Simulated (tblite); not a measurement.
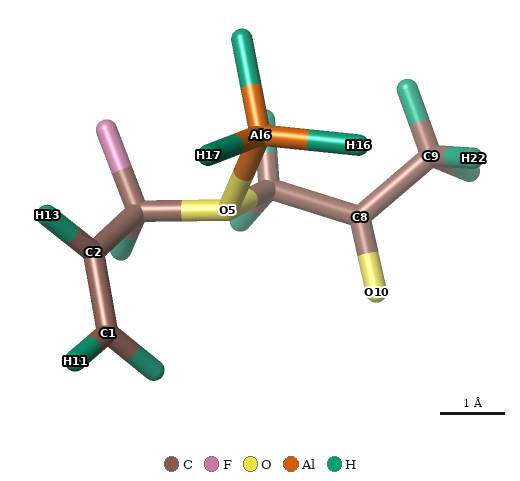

**Figure 1.** The structure as given in the input (stick view, seen at a tilt; atoms are numbered from 1 in the order of the input). Sticks mark near contacts. Bond lengths as drawn: Al–H 1.59 to 1.61 Å, Al–O 1.90 Å, C–C 1.34 to 1.51 Å, C–F 1.39 Å, C–H 1.08 to 1.12 Å and C–O 1.22 to 1.44 Å.

Geometry relaxation, with input and output: C6H12AlFO2 (part 1 of 3)

- system: C6H12AlFO2
- method: GFN2-xTB geometry optimisation, gas phase (tblite 0.8.0)

It belongs to a series of runs on one base structure; here: H on C replaced by COCH3.

Output:
```
step      E/eV     max force
  0    -894.05494    2.725
  1    -894.30086    2.372
  2    -894.46184    0.986
  3    -894.52618    0.658
  4    -894.58108    0.510
  5    -894.60948    0.465
  6    -894.62768    0.254
  7    -894.63949    0.281
  8    -894.64877    0.261
  9    -894.65843    0.220
 10    -894.66708    0.208
 11    -894.67619    0.236
 12    -894.68726    0.250
 13    -894.69844    0.236
 14    -894.70664    0.158
 15    -894.71179    0.161
 16    -894.71515    0.162
 17    -894.71838    0.150
 18    -894.72166    0.140
 19    -894.72528    0.155
 20    -894.72961    0.160
 21    -894.73462    0.201
 22    -894.73922    0.171
 23    -894.74260    0.122
 24    -894.74500    0.116
 25    -894.74707    0.129
 26    -894.74927    0.120
 27    -894.75164    0.112
 28    -894.75415    0.115
 29    -894.75658    0.106
 30    -894.75854    0.091
 31    -894.76000    0.078
 32    -894.76131    0.078
 33    -894.76298    0.106
 34    -894.76535    0.118
 35    -894.76828    0.124
 36    -894.77129    0.130
 37    -894.77416    0.126
 38    -894.77722    0.120
 39    -894.78099    0.125
 40    -894.78506    0.153
 41    -894.78876    0.147
 42    -894.79228    0.134
 43    -894.79594    0.145
 44    -894.80018    0.200
 45    -894.80540    0.176
 46    -894.80956    0.377
 47    -894.81800    0.239
 48    -894.82794    0.241
 49    -894.84213    0.312
 50    -894.85071    0.317
 51    -894.86303    0.244
 52    -894.87541    0.444
 53    -894.88691    0.236
 54    -894.89994    0.224
 55    -894.92556    0.399
 56    -894.93613    0.267
 57    -894.95080    0.261
 58    -894.96569    0.300
 59    -894.97640    0.336
 60    -894.99092    0.293
 61    -895.00193    0.201
 62    -895.00658    0.260
 63    -895.01340    0.224
 64    -895.01769    0.156
 65    -895.02342    0.157
 66    -895.02912    0.151
 67    -895.03413    0.182
 68    -895.03955    0.183
 69    -895.04364    0.150
 70    -895.04668    0.113
 71    -895.04870    0.109
 72    -895.05048    0.097
 73    -895.05265    0.115
 74    -895.05522    0.112
 75    -895.05772    0.104
 76    -895.05975    0.104
 77    -895.06143    0.100
 78    -895.06335    0.107
 79    -895.06584    0.142
 80    -895.06857    0.142
 81    -895.07101    0.102
 82    -895.07280    0.086
 83    -895.07411    0.069
 84    -895.07518    0.072
 85    -895.07621    0.063
 86    -895.07719    0.068
 87    -895.07845    0.089
 88    -895.07997    0.100
 89    -895.08142    0.085
 90    -895.08251    0.059
 91    -895.08333    0.058
 92    -895.08411    0.053
 93    -895.08493    0.062
 94    -895.08577    0.074
 95    -895.08674    0.073
 96    -895.08798    0.085
 97    -895.08958    0.093
 98    -895.09098    0.131
 99    -895.09256    0.072
100    -895.09359    0.066
101    -895.09489    0.071
102    -895.09608    0.073
103    -895.09802    0.100
104    -895.09980    0.114
105    -895.10028    0.176
106    -895.10225    0.141
107    -895.10327    0.110
108    -895.10566    0.081
109    -895.10678    0.112
110    -895.10809    0.095
111    -895.10934    0.096
112    -895.11074    0.067
113    -895.11166    0.101
114    -895.11252    0.079
115    -895.11317    0.082
116    -895.11395    0.059
117    -895.11457    0.078
118    -895.11525    0.062
119    -895.11582    0.077
120    -895.11641    0.054
121    -895.11705    0.045
122    -895.11750    0.045
123    -895.11784    0.035
124    -895.11810    0.039
125    -895.11839    0.036
126    -895.11865    0.043
127    -895.11893    0.031
128    -895.11916    0.032
129    -895.11936    0.029
130    -895.11954    0.036
131    -895.11974    0.035
132    -895.11991    0.031
133    -895.12004    0.023
134    -895.12012    0.022
135    -895.12018    0.017
136    -895.12023    0.016
137    -895.12027    0.013
138    -895.12031    0.015
139    -895.12034    0.013
140    -895.12037    0.016
141    -895.12041    0.011
142    -895.12044    0.010
```

Trajectory as extended XYZ (Å, eV, eV/Å), 22 of the 143 frames kept, from step=0 to step=142:
```
22
Properties=species:S:1:pos:R:3:forces:R:3 step=0 energy=-894.05494
C     2.9419   -0.5587   -1.4377   -0.5040   0.1730   0.6240
C     2.7163    0.2204   -0.3772    0.2020  -0.1430  -0.7780
C     1.6230   -0.0900    0.6144    0.3130   0.2340  -0.6420
F     1.6733    0.8050    1.6737   -0.3610  -0.7060  -0.6720
O     0.3311   -0.0663   -0.0192    1.2110  -0.1170   1.4000
Al   -0.1837    1.6927   -0.5340   -0.3470   2.2390  -0.7830
C    -0.6481   -0.6319    0.8374   -0.2180  -0.1440   1.4660
C    -1.8519   -1.0763    0.0609   -1.0380  -1.2110  -2.2100
C    -3.2175   -0.5282    0.3394   -0.3510   0.9090   0.9150
O    -1.7293   -1.9161   -0.8215    0.3250   0.7460   0.8890
H     3.7336   -0.3209   -2.1285   -0.1360  -0.1510   0.0260
H     2.3053   -1.4260   -1.6294    0.3780   0.3620  -0.0720
H     3.3569    1.0776   -0.1883   -0.3520  -0.1050   0.1480
H     1.8456   -1.1034    1.0046   -0.4110   0.1860   0.2930
H    -0.4388    2.5841    0.7770    0.0540  -0.7010   0.1270
H    -1.5214    1.6326   -1.3851    0.1230  -0.7030   0.2510
H     0.9742    2.3684   -1.4070    0.1470  -0.6690   0.2160
H    -0.9339    0.0577    1.6630    0.1570   0.0400  -0.4600
H    -0.2709   -1.5533    1.3462    0.1330   0.3490  -0.3890
H    -3.1869    0.2304    1.1588   -0.0830  -0.5130  -0.6520
H    -3.9072   -1.3413    0.6439    0.4170   0.4180  -0.3390
H    -3.6220   -0.0372   -0.5759    0.3420  -0.4940   0.6420
22
Properties=species:S:1:pos:R:3:forces:R:3 step=7 energy=-894.63949
C     2.9326   -0.5499   -1.4452    0.0130  -0.0250  -0.0610
C     2.7042    0.2253   -0.4019   -0.0450  -0.0270   0.0390
C     1.6237   -0.1019    0.5943    0.0720   0.0180  -0.0160
F     1.6736    0.7760    1.6510    0.0540   0.0040   0.0180
O     0.3439   -0.0372    0.0432    0.0490   0.0320   0.0710
Al   -0.2220    1.9049   -0.5924    0.0960  -0.2580   0.0550
C    -0.6632   -0.6286    0.8756   -0.0560   0.0510  -0.1200
C    -1.8615   -1.0854    0.0148   -0.0820   0.0150  -0.0530
C    -3.2061   -0.5103    0.3580   -0.0560  -0.0230  -0.0550
O    -1.7026   -1.9129   -0.8428    0.0880   0.1630   0.0720
H     3.7262   -0.3406   -2.1426   -0.0700   0.0120   0.0280
H     2.3222   -1.4166   -1.6456    0.0260   0.0390  -0.0310
H     3.3145    1.0887   -0.1683   -0.1740  -0.0520  -0.0090
H     1.8164   -1.1034    1.0427   -0.1500   0.1470  -0.1090
H    -0.4418    2.5056    0.8276   -0.0530   0.0140   0.1320
H    -1.5240    1.5147   -1.3640    0.0140  -0.1620   0.0150
H     1.0432    2.2926   -1.4101    0.0920  -0.0390  -0.0200
H    -0.9493    0.0855    1.6535   -0.0700  -0.0300  -0.0110
H    -0.2578   -1.5434    1.3346    0.0160   0.1210   0.0260
H    -3.1770    0.2304    1.1503    0.0900  -0.0360  -0.0210
H    -3.8884   -1.3195    0.6260    0.0980   0.0250   0.0220
H    -3.6174   -0.0547   -0.5431    0.0480   0.0100   0.0270
22
Properties=species:S:1:pos:R:3:forces:R:3 step=14 energy=-894.70664
C     2.9185   -0.5540   -1.4590   -0.0420   0.0700   0.0350
C     2.6767    0.2187   -0.4159   -0.0420  -0.0240   0.0270
C     1.6125   -0.0892    0.5911   -0.1200   0.0060   0.0230
F     1.7156    0.7784    1.6515    0.0670   0.0030   0.0860
O     0.3286    0.0330    0.0724    0.0500  -0.0470  -0.0650
Al   -0.1790    1.8276   -0.5548   -0.1270   0.0370  -0.0080
C    -0.6827   -0.5823    0.8711    0.0860   0.0380   0.0660
C    -1.8474   -1.0529   -0.0200   -0.0400  -0.0130   0.1480
C    -3.1951   -0.5071    0.3485    0.0050   0.0410   0.0020
O    -1.6530   -1.8649   -0.8824    0.0190   0.1040  -0.0470
H     3.7058   -0.3216   -2.1506    0.0280   0.0300  -0.0630
H     2.3235   -1.4257   -1.6779    0.0120  -0.0010   0.0450
H     3.2406    1.1067   -0.1721    0.0790  -0.0210  -0.1270
H     1.7406   -1.0958    1.0253    0.1000  -0.0830  -0.0110
H    -0.4654    2.4617    0.8709    0.0280  -0.0140  -0.0980
H    -1.4776    1.3638   -1.3284    0.1240  -0.0640   0.0550
H     1.0891    2.2262   -1.3932   -0.0480  -0.0260   0.0920
H    -1.0055    0.1140    1.6523   -0.0270  -0.0090  -0.0640
H    -0.2519   -1.4788    1.3402   -0.0930   0.0220   0.0240
H    -3.1315    0.2283    1.1485   -0.0500  -0.0870  -0.1220
H    -3.8566   -1.3251    0.6390    0.0630   0.0580  -0.0430
H    -3.6162   -0.0416   -0.5408   -0.0720  -0.0210   0.0440
22
Properties=species:S:1:pos:R:3:forces:R:3 step=20 energy=-894.72961
C     2.9058   -0.5439   -1.4675   -0.0100  -0.0510   0.0290
C     2.6655    0.2201   -0.4199    0.0660   0.0250  -0.0380
C     1.6173   -0.0917    0.6007   -0.0340  -0.0330  -0.0300
F     1.7407    0.7607    1.6728   -0.0070  -0.0380   0.0000
O     0.3349    0.0339    0.0854    0.0250   0.0400   0.0340
Al   -0.1861    1.8086   -0.5442    0.0310  -0.0400   0.0360
C    -0.6879   -0.5637    0.8794    0.0540   0.0230   0.1130
C    -1.8404   -1.0290   -0.0212    0.0030   0.0690  -0.0970
C    -3.1954   -0.5035    0.3383   -0.0320   0.0420   0.0510
O    -1.6258   -1.8086   -0.9072    0.0040  -0.0700  -0.1220
H     3.6877   -0.3022   -2.1618    0.0080   0.0330  -0.0760
H     2.3291   -1.4271   -1.6719   -0.0600  -0.0960  -0.0290
H     3.2402    1.1064   -0.2169    0.0500   0.1280   0.0590
H     1.7492   -1.1059    1.0113    0.0930  -0.1130   0.0640
H    -0.4707    2.4520    0.8603   -0.0430   0.0550   0.0310
H    -1.4364    1.2749   -1.3086   -0.0930  -0.0350  -0.0640
H     1.0861    2.1981   -1.3507    0.0450   0.0630  -0.0330
H    -1.0303    0.1410    1.6406    0.0350   0.0720   0.0290
H    -0.2755   -1.4560    1.3670   -0.0350  -0.0180   0.0570
H    -3.1376    0.2288    1.1352   -0.0690   0.0300   0.0100
H    -3.8381   -1.3290    0.6347   -0.0230  -0.0570   0.0140
H    -3.6427   -0.0448   -0.5398   -0.0080  -0.0290  -0.0380
22
Properties=species:S:1:pos:R:3:forces:R:3 step=27 energy=-894.75164
C     2.8998   -0.5461   -1.4745   -0.0090   0.0150  -0.0330
C     2.6775    0.2231   -0.4247   -0.0100  -0.0360   0.0140
C     1.6460   -0.1186    0.6123    0.0220   0.0010   0.0200
F     1.7717    0.7170    1.6974    0.0640  -0.0350   0.0380
O     0.3584    0.0287    0.1147    0.0150  -0.0470  -0.0100
Al   -0.1893    1.7785   -0.5336    0.0450   0.0570  -0.0400
C    -0.6911   -0.5400    0.8996    0.0030   0.0030  -0.0120
C    -1.8327   -0.9914   -0.0364    0.0320   0.0800  -0.0540
C    -3.2026   -0.5020    0.3277   -0.0520  -0.0020   0.0210
O    -1.6062   -1.7406   -0.9468    0.0620  -0.0040   0.0380
H     3.6488   -0.2879   -2.2018   -0.0150  -0.0020  -0.0100
H     2.3286   -1.4405   -1.6649    0.0090   0.0140   0.0330
H     3.2392    1.1271   -0.2353   -0.0580  -0.0530   0.0260
H     1.8024   -1.1411    1.0069   -0.0550   0.0180  -0.0270
H    -0.5020    2.4685    0.8536   -0.0380  -0.0390  -0.0360
H    -1.4280    1.1958   -1.3115    0.0250   0.0550   0.0140
H     1.0914    2.2100   -1.3252   -0.0620   0.0070   0.0000
H    -1.0313    0.1916    1.6382   -0.0160   0.0200  -0.0130
H    -0.3205   -1.4327    1.4181    0.0320   0.0040   0.0100
H    -3.1812    0.2361    1.1183    0.0250   0.0740   0.0620
H    -3.8147   -1.3462    0.6336   -0.0270  -0.1040   0.0310
H    -3.6746   -0.0698   -0.5499    0.0080  -0.0250  -0.0720
22
Properties=species:S:1:pos:R:3:forces:R:3 step=34 energy=-894.76535
C     2.8864   -0.5463   -1.4866    0.0240  -0.0040   0.0140
C     2.6791    0.2071   -0.4220   -0.0190  -0.0040   0.0370
C     1.6620   -0.1494    0.6249    0.0820  -0.0170   0.0150
F     1.8298    0.6607    1.7271   -0.0440  -0.0650  -0.0200
O     0.3783    0.0377    0.1341   -0.0170   0.0230   0.0780
Al   -0.1821    1.7799   -0.5393    0.0020  -0.0030  -0.0480
C    -0.6889   -0.5081    0.9114   -0.0530   0.0140  -0.0430
C    -1.8193   -0.9525   -0.0419    0.0740  -0.0900   0.0110
C    -3.2078   -0.5077    0.3253    0.0750  -0.0640  -0.0650
O    -1.5653   -1.6900   -0.9560   -0.0290   0.0380   0.0250
H     3.6131   -0.2749   -2.2356   -0.0860  -0.0270   0.0730
H     2.3264   -1.4551   -1.6510    0.0500   0.0710  -0.0230
H     3.2122    1.1266   -0.2209    0.0010  -0.0820  -0.0680
H     1.7969   -1.1825    1.0015   -0.0430   0.0440  -0.0760
H    -0.5489    2.4525    0.8346    0.0180   0.0280   0.0490
H    -1.4124    1.1915   -1.3117   -0.0240   0.0190  -0.0390
H     1.0810    2.2372   -1.3332   -0.0060   0.0120   0.0080
H    -1.0354    0.2397    1.6285   -0.0050   0.0260   0.0460
H    -0.3381   -1.4014    1.4450   -0.0010   0.0620   0.0010
H    -3.2056    0.2473    1.1034   -0.0080  -0.0020  -0.0150
H    -3.7826   -1.3772    0.6459    0.0330   0.0310   0.0230
H    -3.6894   -0.1157   -0.5677   -0.0250  -0.0110   0.0170
22
Properties=species:S:1:pos:R:3:forces:R:3 step=41 energy=-894.78876
C     2.8543   -0.5617   -1.4841   -0.0230  -0.0240  -0.0830
C     2.6709    0.1664   -0.4005    0.0230   0.0500  -0.0930
C     1.6752   -0.2062    0.6523    0.0190   0.0010  -0.0600
F     1.9201    0.4897    1.8126   -0.0240  -0.0660   0.0130
O     0.4002    0.1172    0.2057   -0.0170   0.0400  -0.0040
Al   -0.1863    1.7984   -0.5621   -0.0740   0.0170   0.0770
C    -0.6956   -0.4203    0.9427   -0.0180  -0.0160  -0.0070
C    -1.7702   -0.9085   -0.0520   -0.0320  -0.0050   0.0940
C    -3.1844   -0.5438    0.3047   -0.0040  -0.0040   0.0010
O    -1.4602   -1.6147   -0.9734    0.0110   0.0470   0.0770
H     3.5210   -0.2379   -2.2605    0.1010  -0.0270  -0.0240
H     2.3267   -1.4827   -1.6556   -0.0650  -0.0700   0.0000
H     3.1964    1.0939   -0.2471   -0.0060   0.0810   0.1220
H     1.7315   -1.2760    0.9227    0.0090   0.0080  -0.0110
H    -0.6044    2.4423    0.8269    0.0560   0.0830  -0.0490
H    -1.4066    1.2208   -1.3655    0.0210   0.0040   0.0100
H     1.0641    2.3012   -1.3476    0.0230  -0.0260   0.0440
H    -1.0696    0.3456    1.6307   -0.0630  -0.0390  -0.0660
H    -0.3590   -1.2905    1.5187   -0.0200   0.0140   0.0280
H    -3.2319    0.2544    1.0392    0.0410  -0.0150  -0.0380
H    -3.6843   -1.4287    0.7001    0.0220   0.0080  -0.0100
H    -3.7185   -0.2395   -0.5923    0.0200  -0.0610  -0.0210
```

The GFN2-xTB geometry optimisation behind this (22 atoms in its input) took 2.3 s on one thread of Arm Neoverse N1, with a peak memory of 0.18 GiB. The host was shared, so the time is rough.
